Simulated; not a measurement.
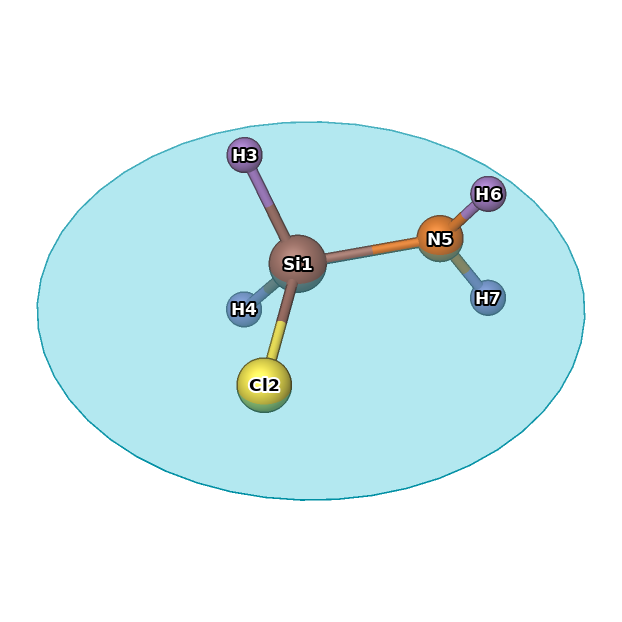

A disc through the centre of mass is drawn in. Distant atoms are faded towards the background colour. Computed geometry: PBE0-D4/def2-TZVP optimisation.

### Is the plane of the disc a mirror plane of the structure?

Yes. The reflection leaves Si1, Cl2, N5 in place and moves H3 ↔ H4; H6 ↔ H7. The point group is Cs.

The PBE0-D4/def2-TZVP relaxation behind this (7 atoms in its input) needed 20 s (wall time) on 4 threads of Intel Xeon at 2.5 GHz. The host was shared, so the time is rough. The program was a development build.
